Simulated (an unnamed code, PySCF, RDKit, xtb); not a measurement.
# Isomers of TaN3H5Cl, a sample narrowed down

Which of a sample of isomers of TaN3H5Cl is the most stable in the gas at 298.15 K, and what are its properties? The sample is small against all isomers, and the most stable one of this formula need not be in it. One structure proposed beforehand is put among the starts (marked given), to see whether the search confirms or beats it.

Plan: many cheap relaxations first (GFN2-xTB), then density-functional screening, relaxation at PBE0-D4/def2-SVP, vibrations (at GFN2-xTB) and a final energy. The numbers are computed, not measured.

1 further run of the same task is left out (set aside as unsound or not needed).

**1. Candidates**

Isomers were drawn by moving bonds and hydrogen atoms under normal valences; this is a sample, not all of them. O–O, O–halogen and N–halogen bonds and N–N–N chains are not drawn. That gives 1 candidate.

```tsv
label	SMILES	spin
c063	[NH]=[Ta]([NH2])([NH2])[Cl]	singlet
```

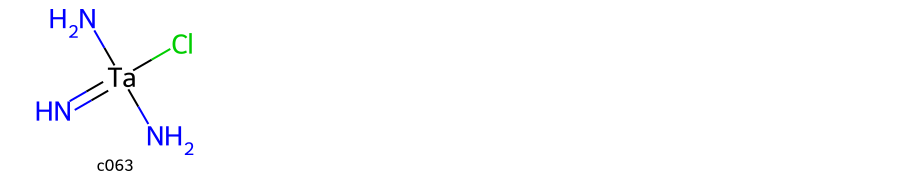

Structural formulas of the candidates.

Candidates are built by distance geometry, with a force field where one applies, in up to four conformers (letters a to d). 6 more come from a given structure, shaken or with two atoms exchanged.

**2. First filter: tight binding**

All 8 starts are relaxed the same way. One of them, c619 (given structure with two atoms exchanged), in full:

The input, start.xyz:

```xyz
10
c619
Cl     1.596000     1.563400    -1.601300
N     -1.717700     0.019600    -1.509200
N     -0.106500     0.106600    -0.445700
N     -0.468500     0.929900     1.548200
Ta     0.667200    -1.926700    -0.260900
H     -2.277600     0.952800    -1.714700
H      1.694300    -1.905700    -0.635900
H      0.834000    -2.097000     0.769600
H     -0.187800     1.919800     1.601600
H      0.049800     0.386200     2.251200
```

Command:

```bash
$ xtb start.xyz --gfn 2 --opt
```

The program printed (excerpt; [...] marks lines left out):

```text
* xtb version 6.7.1
[...]
          :  # basis functions                  37          :
[...]
          :  # electrons                        32          :
[...]
          :  Hamiltonian                  GFN2-xTB          :
[...]
          :  net charge                          0          :
          :  unpaired electrons                  0          :
[...]
   *** convergence criteria satisfied after 73 iterations ***
[...]
   *** GEOMETRY OPTIMIZATION CONVERGED AFTER 51 ITERATIONS ***
[...]
   *** convergence criteria satisfied after 3 iterations ***
[...]
         ::                     SUMMARY                     ::
         :::::::::::::::::::::::::::::::::::::::::::::::::::::
         :: total energy             -17.779021552928 Eh    ::
         :: gradient norm              0.000710845560 Eh/a0 ::
         :: HOMO-LUMO gap              0.247105042002 eV    ::
         ::.................................................::
         :: SCC energy               -17.889499074758 Eh    ::
         :: -> isotropic ES            0.030149639521 Eh    ::
         :: -> anisotropic ES          0.000278648333 Eh    ::
         :: -> anisotropic XC          0.014579633928 Eh    ::
         :: -> dispersion             -0.006682348297 Eh    ::
         :: repulsion energy           0.110477521830 Eh    ::
         :: add. restraining           0.000000000000 Eh    ::
         :: total charge              -0.000000000002 e     ::
         :::::::::::::::::::::::::::::::::::::::::::::::::::::
[...]
        16        1.9833           -0.3110647              -8.4645 (HOMO)
        17        0.0167           -0.3019837              -8.2174 (LUMO)
[...]
     #   Z          covCN         q      C6AA      α(0)
     1  17 Cl       0.755    -0.401   112.014    16.189
     2   7 N        2.364    -0.182    25.116     7.441
     3   7 N        2.112     0.055    20.788     6.764
     4   7 N        2.737    -0.151    24.270     7.317
     5  73 Ta       3.141     0.460   311.219    37.457
     6   1 H        0.858     0.133     1.524     1.934
     7   1 H        0.873    -0.076     4.806     3.433
     8   1 H        0.874    -0.208    11.508     5.312
     9   1 H        0.859     0.171     1.267     1.763
    10   1 H        0.860     0.200     1.106     1.648
[...]
     #   Z sym  total        # sym  WBO       # sym  WBO       # sym  WBO
 ---------------------------------------------------------------------------
     1  17 Cl   1.115 --     5 Ta   1.027
     2   7 N    3.263 --     3 N    1.713     6 H    0.923     5 Ta   0.301
                             4 N    0.268
     3   7 N    3.206 --     2 N    1.713     4 N    1.294     5 Ta   0.133
     4   7 N    3.450 --     3 N    1.294    10 H    0.941     9 H    0.920
                             2 N    0.268
     5  73 Ta   3.285 --     1 Cl   1.027     7 H    0.931     8 H    0.863
                             2 N    0.301     3 N    0.133
     6   1 H    0.982 --     2 N    0.923
     7   1 H    0.991 --     5 Ta   0.931
     8   1 H    0.955 --     5 Ta   0.863
     9   1 H    0.971 --     4 N    0.920
    10   1 H    0.960 --     4 N    0.941
[...]
molecular dipole:
                 x           y           z       tot (Debye)
 q only:       -1.721       0.558       1.595
   full:       -2.481       1.920       1.270       8.601
molecular quadrupole (traceless):
[...]
          | TOTAL ENERGY              -17.779021552928 Eh   |
          | GRADIENT NORM               0.000710845560 Eh/α |
          | HOMO-LUMO GAP               0.247105042002 eV   |
           -------------------------------------------------
[...]
```

**3. Distinct minima at GFN2-xTB**

8 of the 8 relaxations converged; 4 ended on a minimum already found. 4 distinct structures remain:

```tsv
label	start	SMILES after	spin	energy (kcal/mol)	note
c063a	given	[NH]=[Ta]([NH2])([NH2])[Cl]	singlet	0.0	
c880	altered	[NH2][N]([NH2])[TaH][Cl] ‡	singlet	11.6	
c293	altered	[Cl][TaH2]12[NH][N]1[NH2]2 ‡	singlet	22.1	
c619	altered	[Cl][TaH2].[NH][N][NH2] ‡	singlet	22.3	loosely bound
```

‡ marks the bonded skeleton alone, with all bonds drawn single: no Lewis structure was assigned that passes a check against the bond lengths.

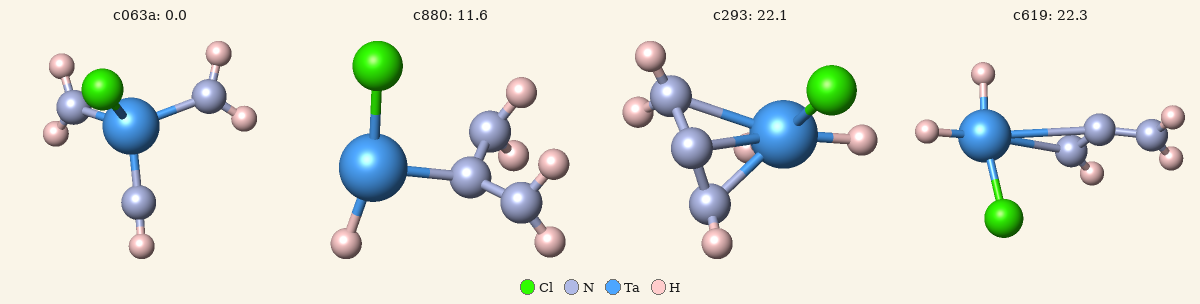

The 4 lowest minima that did not fall apart, with their GFN2-xTB energies in kcal/mol.

**4. Single points on the low minima**

A choice of the minima (the low ones first, few conformers of a pattern, up to a cap) and the lowest that fell apart get a single point at r2SCAN-D4/def2-SVP on the tight-binding geometry. The lowest singlets are also tried as triplets at the same geometry (label ending in t). The first, c063a:

The input, input.yaml:

```yaml
crystal:
  periodic: [false, false, false]
  atoms:
    - {symbol: Cl, position_ang: [1.705022, 1.487380, -1.523020]}
    - {symbol: "N", position_ang: [-1.473360, 0.231428, -1.112789]}
    - {symbol: "N", position_ang: [0.728847, -1.599865, -0.300193]}
    - {symbol: "N", position_ang: [-0.117010, 1.086976, 1.394624]}
    - {symbol: Ta, position_ang: [0.170575, 0.307711, -0.414797]}
    - {symbol: H, position_ang: [-2.368455, 0.246285, -1.584263]}
    - {symbol: H, position_ang: [1.609888, -1.900131, 0.109139]}
    - {symbol: H, position_ang: [0.188586, -2.433542, -0.499002]}
    - {symbol: H, position_ang: [-0.990058, 1.306230, 1.859901]}
    - {symbol: H, position_ang: [0.629165, 1.216427, 2.073300]}
basis:
  gaussian:
    orbitals: def2-SVP
hamiltonian:
  xc: {name: r2SCAN}
  dispersion: d4
scf:
  lower_state_search: "off"
output:
  orbitals: {seedname: orbitals}
```

Command:

```bash
$ dft run input.yaml --threads 2 --pin off --max-ram 5220MiB --events-out events.jsonl --progress --plain --runs-dir runs
```

The program printed (excerpt; [...] marks lines left out):

```text
Warning: RAYON_NUM_THREADS=2 ignored (pool sized by the plan → 2); use --threads N
Functional definition: r2SCAN
  name "r2SCAN"
[...]
1305 factors; their error is unknown
[...]
mean field -18620.77008615 eV, -684.3006790547 hartree, gradient 6.1e-6 eV, S^2 0.000000; 0 other end points of the search recorded, 0 dependent functions left out
reference -18620.77010762 eV, -684.3006798438 hartree; 28, 28 occupied and 89, 89 virtual orbitals, 1305 factors
Total energy: -18620.83214654 eV, -684.3029597319 hartree
Checks for a lower state left out: stability, starts, cluster_reference, orbital_swaps, neighbouring_geometries, increment
```

It took 1.5 s on 2 threads of Intel Xeon 6975P-C (Granite Rapids), shared host; peak memory 0.16 GiB.

Relative energies in kcal/mol, each column from its lowest structure that stays in one piece:

```tsv
label	SMILES	spin	GFN2-xTB	r2SCAN-D4/def2-SVP
c063a	[NH]=[Ta]([NH2])([NH2])[Cl]	singlet	0.0	0.0
c063at	[NH]=[Ta]([NH2])([NH2])[Cl]	triplet	–	109.6
c880t	[NH2][N]([NH2])[TaH][Cl] ‡	triplet	–	165.6
c293	[Cl][TaH2]12[NH][N]1[NH2]2 ‡	singlet	22.1	167.7
c880	[NH2][N]([NH2])[TaH][Cl] ‡	singlet	11.6	183.3
c293t	[Cl][TaH2]12[NH][N]1[NH2]2 ‡	triplet	–	184.3
c619	[Cl][TaH2].[NH][N][NH2] ‡	singlet	22.3	212.7
```

‡ marks the bonded skeleton alone, with all bonds drawn single: no Lewis structure was assigned that passes a check against the bond lengths.

**5. Refinement at PBE0-D4/def2-SVP**

3 candidates are relaxed at PBE0-D4/def2-SVP (chosen among the lowest in one piece, with other spins of them). The first, c063a:

input.yaml, as its differences from that of step 4:

```diff
@@ -6,3 +6,3 @@
     - {symbol: "N", position_ang: [0.728847, -1.599865, -0.300193]}
-    - {symbol: "N", position_ang: [-0.117010, 1.086976, 1.394624]}
+    - {symbol: N, position_ang: [-0.117010, 1.086976, 1.394624]}
     - {symbol: Ta, position_ang: [0.170575, 0.307711, -0.414797]}
@@ -17,7 +17,7 @@
 hamiltonian:
-  xc: {name: r2SCAN}
+  xc: {name: PBE0}
   dispersion: d4
 scf:
-  lower_state_search: "off"
-output:
-  orbitals: {seedname: orbitals}
+  lower_state_search: off
+relax:
+  f_tol: 0.006
```

Command:

```bash
$ dft run input.yaml --threads 2 --pin off --max-ram 5220MiB --events-out events.jsonl --progress --plain --runs-dir runs
```

The program printed (excerpt; [...] marks lines left out):

```text
Warning: RAYON_NUM_THREADS=2 ignored (pool sized by the plan → 2); use --threads N
[...]
Functional definition: PBE0
  name "PBE0"
[...]
1269 factors; integrals over basis functions are off by at most 4.4e-4 eV
[...]
mean field -18613.42544861 eV, -684.0307686034 hartree, gradient 3.1e-6 eV, S^2 0.000000; 0 other end points of the search recorded, 0 dependent functions left out
[...]
reference -18613.42549710 eV, -684.0307703857 hartree; 28, 28 occupied and 89, 89 virtual orbitals, 1269 factors
relax step   1: F+E_penalty+E_count = -18613.64023023 eV  Δ(F+E_penalty+E_count) = +0.000e0 eV  max|allowed force component| = 2.848e0 eV/Å  Δτ_max = 0.0000 Å  (17 SCF iters, accepted)
[...]
relax step   3: F+E_penalty+E_count = -18613.80680210 eV  Δ(F+E_penalty+E_count) = -1.133e-2 eV  max|allowed force component| = 2.583e-1 eV/Å  Δτ_max = 0.0893 Å  (19 SCF iters, accepted)
[...]
Atom 1 at    -1.471865     0.215388    -1.088468 Å, force     0.002170    -0.000206     0.001226 eV/Å
Atom 2 at     0.732027    -1.605563    -0.269333 Å, force     0.000911     0.000032     0.000612 eV/Å
Atom 3 at    -0.108574     1.064898     1.414251 Å, force     0.001111    -0.000166     0.000402 eV/Å
Atom 4 at     0.140943     0.278369    -0.383158 Å, force     0.000772     0.001603    -0.001658 eV/Å
Atom 5 at    -2.341890     0.266573    -1.604060 Å, force    -0.001609    -0.000000    -0.000774 eV/Å
Atom 6 at     1.589578    -1.899286     0.194874 Å, force    -0.000920     0.000328    -0.000454 eV/Å
Atom 7 at     0.211017    -2.424849    -0.565803 Å, force    -0.000165    -0.000824    -0.000108 eV/Å
Atom 8 at    -0.983872     1.371135     1.827349 Å, force    -0.000510     0.000279     0.000567 eV/Å
Atom 9 at     0.634976     1.133383     2.106785 Å, force    -0.000823    -0.000147    -0.000793 eV/Å
Dipole moment:    -0.131630    -0.388795     0.550972 e Å
Checks for a lower state left out: stability, starts, cluster_reference, orbital_swaps, neighbouring_geometries, increment
```

It took 16 s on 2 threads of Intel Xeon 6975P-C (Granite Rapids), shared host; peak memory 0.26 GiB.

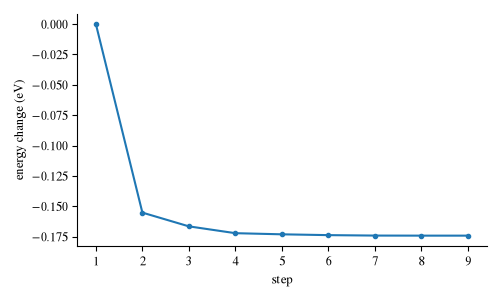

Energy along the run, all evaluated steps.

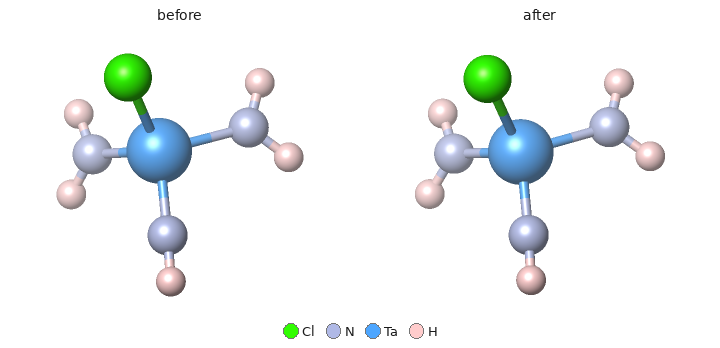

Before and after, at one scale.

After the run. Bond lengths: Cl1–Ta5 2.353 Å, N2–Ta5 1.761 Å, N3–Ta5 1.978 Å, N4–Ta5 1.978 Å, N2–H6 1.013 Å, N3–H7 1.018 Å, N3–H8 1.015 Å, N4–H9 1.015 Å, N4–H10 1.018 Å. Some angles: Cl1–Ta5–N2 114.0°, Cl1–Ta5–N3 110.4°, Cl1–Ta5–N4 110.4°, N2–Ta5–N3 105.2°, N2–Ta5–N4 105.2°, N3–Ta5–N4 111.4°, Ta5–N2–H6 171.4°, Ta5–N3–H7 123.5°, Ta5–N3–H8 126.8°, Ta5–N4–H9 126.8°.

**6. Ranking at PBE0-D4/def2-SVP**

```tsv
label	spin	r2SCAN-D4/def2-SVP (kcal/mol)	PBE0-D4/def2-SVP, relaxed (kcal/mol)	time	note
c063a	singlet	0.0	0.0	16 s	
c063at	triplet	109.6	70.8	2.8 min	
c880t	triplet	165.6	129.4	85 s	rearranged to [NH2][N]1[NH2][TaH]1[Cl] ‡
```

‡ marks the bonded skeleton alone, with all bonds drawn single: no Lewis structure was assigned that passes a check against the bond lengths.

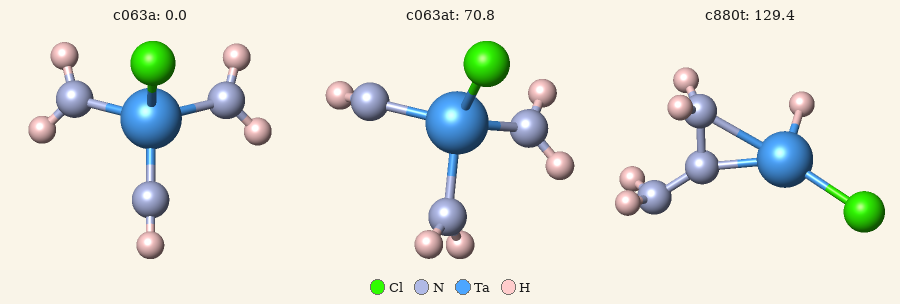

The relaxed structures, with energies at PBE0-D4/def2-SVP in kcal/mol.

**7. Vibrations and thermal terms**

The lowest few in one piece go on as finalists. In this search the thermal terms come from GFN2-xTB at its own nearest minimum. The first, c063a:

The input, start.xyz:

```xyz
10
c063a
Cl     1.680859     1.548849    -1.629537
N     -1.471865     0.215388    -1.088468
N      0.732027    -1.605563    -0.269333
N     -0.108574     1.064898     1.414251
Ta     0.140943     0.278369    -0.383158
H     -2.341890     0.266573    -1.604060
H      1.589578    -1.899286     0.194874
H      0.211017    -2.424849    -0.565803
H     -0.983872     1.371135     1.827349
H      0.634976     1.133383     2.106785
```

Command:

```bash
$ xtb start.xyz --gfn 2 --ohess tight
```

The program printed (excerpt; [...] marks lines left out):

```text
* xtb version 6.7.1
[...]
          :  # basis functions                  37          :
[...]
          :  # electrons                        32          :
[...]
          :  Hamiltonian                  GFN2-xTB          :
[...]
          :  net charge                          0          :
          :  unpaired electrons                  0          :
[...]
   *** convergence criteria satisfied after 18 iterations ***
[...]
   *** GEOMETRY OPTIMIZATION CONVERGED AFTER 9 ITERATIONS ***
[...]
   *** convergence criteria satisfied after 3 iterations ***
[...]
         ::                     SUMMARY                     ::
         :::::::::::::::::::::::::::::::::::::::::::::::::::::
         :: total energy             -17.814533044661 Eh    ::
         :: gradient norm              0.000244323134 Eh/a0 ::
         :: HOMO-LUMO gap              3.417097475693 eV    ::
         ::.................................................::
         :: SCC energy               -17.950479226481 Eh    ::
         :: -> isotropic ES            0.062988504853 Eh    ::
         :: -> anisotropic ES          0.003388094121 Eh    ::
         :: -> anisotropic XC         -0.001158643736 Eh    ::
         :: -> dispersion             -0.006386623428 Eh    ::
         :: repulsion energy           0.135946181820 Eh    ::
         :: add. restraining           0.000000000000 Eh    ::
         :: total charge              -0.000000000000 e     ::
         :::::::::::::::::::::::::::::::::::::::::::::::::::::
[...]
        16        2.0000           -0.3739139             -10.1747 (HOMO)
        17                         -0.2483380              -6.7576 (LUMO)
[...]
molecular dipole:
                 x           y           z       tot (Debye)
 q only:       -0.638      -0.787       0.929
   full:        0.771      -0.445       1.091       3.579
molecular quadrupole (traceless):
[...]
          | TOTAL ENERGY              -17.814533044661 Eh   |
          | TOTAL ENTHALPY            -17.743613245188 Eh   |
          | TOTAL FREE ENERGY         -17.789004952459 Eh   |
          | GRADIENT NORM               0.000244322776 Eh/α |
[...]
```

**8. Zero-point energy and free-energy terms**

As xtb prints them, at 298.15 K, with its own treatment of low modes:

```tsv
label	SMILES	spin	lowest mode (cm⁻¹)	zero-point (kcal/mol)	G − E (kcal/mol)
c063a	[NH]=[Ta]([NH2])([NH2])[Cl]	singlet	90	38.0	16.0
c063at	[NH]=[Ta]([NH2])([NH2])[Cl]	triplet	72	37.6	15.8
c880t	[NH2][N]1[NH2][TaH]1[Cl] ‡	triplet	43	38.6	16.8
```

‡ marks the bonded skeleton alone, with all bonds drawn single: no Lewis structure was assigned that passes a check against the bond lengths.

**9. Energies at the top level**

Each finalist gets a single point at CCSD(T)/def2-SVP + MP2/def2-TZVPP - MP2/def2-SVP.

c063a, CCSD(T)/def2-SVP:

The input, input.yaml:

```yaml
crystal:
  periodic: [false, false, false]
  atoms:
    - {symbol: Cl, position_ang: [1.680859, 1.548849, -1.629537]}
    - {symbol: N, position_ang: [-1.471865, 0.215388, -1.088468]}
    - {symbol: N, position_ang: [0.732027, -1.605563, -0.269333]}
    - {symbol: "N", position_ang: [-0.108574, 1.064898, 1.414251]}
    - {symbol: Ta, position_ang: [0.140943, 0.278369, -0.383158]}
    - {symbol: H, position_ang: [-2.341890, 0.266573, -1.604060]}
    - {symbol: H, position_ang: [1.589578, -1.899286, 0.194874]}
    - {symbol: H, position_ang: [0.211017, -2.424849, -0.565803]}
    - {symbol: H, position_ang: [-0.983872, 1.371135, 1.827349]}
    - {symbol: H, position_ang: [0.634976, 1.133383, 2.106785]}
basis:
  gaussian:
    orbitals: def2-SVP
correlation:
  method: ccsd_t
  frozen_orbitals: {Cl: 5, H: 0, Ta: 0, "N": 1}
```

Command:

```bash
$ dft run input.yaml --threads 2 --pin off --max-ram 5220MiB --events-out events.jsonl --progress --plain --runs-dir runs
```

The program printed (excerpt; [...] marks lines left out):

```text
Warning: RAYON_NUM_THREADS=2 ignored (pool sized by the plan → 2); use --threads N
Functional definition: HF
  name "HF"
[...]
1164 factors; integrals over basis functions are off by at most 1.2e-3 eV
[...]
mean field -18559.10569386 eV, -682.0345544357 hartree, gradient 2.0e-6 eV, S^2 0.000000; 0 other end points of the search recorded, 0 dependent functions left out
8 core orbitals not correlated: weight in the atoms' cores, before any rotation towards them, 1.000 or more for the frozen orbitals, at most 0.000 for the correlated occupied ones
reference -18559.10569386 eV, -682.0345544357 hartree; 20, 20 occupied and 89, 89 virtual orbitals, 1164 factors
second order -25.94788209 eV of doubles, -0.00000000 eV of singles
cycle   1  -25.09331249 eV  change    8.5e-1 eV  update   2.0e-1
[...]
cycle  10  -26.19286024 eV  change    3.5e-5 eV  update   2.8e-5
perturbative correction -1.04378268 eV, -0.0383583058 hartree
Total energy: -18586.34233678 eV, -683.0354826013 hartree
```

Run time: 12 s. Hardware: 2 threads of Intel Xeon 6975P-C (Granite Rapids), shared host; peak memory 0.73 GiB.

**10. c063a at MP2/def2-TZVPP**

The input, input.yaml:

```yaml
crystal:
  periodic: [false, false, false]
  atoms:
    - symbol: Cl
      position_ang: [1.680859, 1.548849, -1.629537]
    - symbol: N
      position_ang: [-1.471865, 0.215388, -1.088468]
    - symbol: N
      position_ang: [0.732027, -1.605563, -0.269333]
    - symbol: "N"
      position_ang: [-0.108574, 1.064898, 1.414251]
    - symbol: Ta
      position_ang: [0.140943, 0.278369, -0.383158]
    - symbol: H
      position_ang: [-2.341890, 0.266573, -1.604060]
    - symbol: H
      position_ang: [1.589578, -1.899286, 0.194874]
    - symbol: H
      position_ang: [0.211017, -2.424849, -0.565803]
    - symbol: H
      position_ang: [-0.983872, 1.371135, 1.827349]
    - symbol: H
      position_ang: [0.634976, 1.133383, 2.106785]
basis:
  gaussian:
    orbitals: def2-TZVPP
correlation:
  method: mp2
  frozen_orbitals: {Cl: 5, H: 0, Ta: 0, "N": 1}
```

Command:

```bash
$ dft run input.yaml --threads 2 --pin off --max-ram 5220MiB --events-out events.jsonl --progress --plain --runs-dir runs
```

The program printed:

```text
Warning: RAYON_NUM_THREADS=2 ignored (pool sized by the plan → 2); use --threads N
[... 2 set-up lines as earlier in the session ...]
  exchange = exact_x
  correlation = 0
1581 factors; integrals over basis functions are off by at most 1.0e-3 eV
mean field evaluation 1: about -18560.1688 eV, gradient 6.9e1 eV
mean field evaluation 2: about -18560.3276 eV, gradient 6.9e1 eV
mean field evaluation 4: about -18569.2958 eV, gradient 1.1e1 eV
mean field evaluation 8: about -18569.5852 eV, gradient 8.4e-1 eV
mean field evaluation 16: about -18569.5873 eV, gradient 2.3e-6 eV
mean field -18569.58729745 eV, -682.4197462631 hartree, gradient 2.3e-6 eV, S^2 0.000000; 0 other end points of the search recorded, 0 dependent functions left out
8 core orbitals not correlated: weight in the atoms' cores, before any rotation towards them, 1.000 or more for the frozen orbitals, at most 0.000 for the correlated occupied ones
reference -18569.58729745 eV, -682.4197462631 hartree; 20, 20 occupied and 233, 233 virtual orbitals, 1581 factors
second order -34.06588475 eV of doubles, -0.00000000 eV of singles
Total energy: -18603.65318220 eV, -683.6716444370 hartree
```

Wall time 4.8 s (2 threads of Intel Xeon 6975P-C (Granite Rapids), shared host); peak memory 0.66 GiB.

(Part 1 of 2 ends here.)
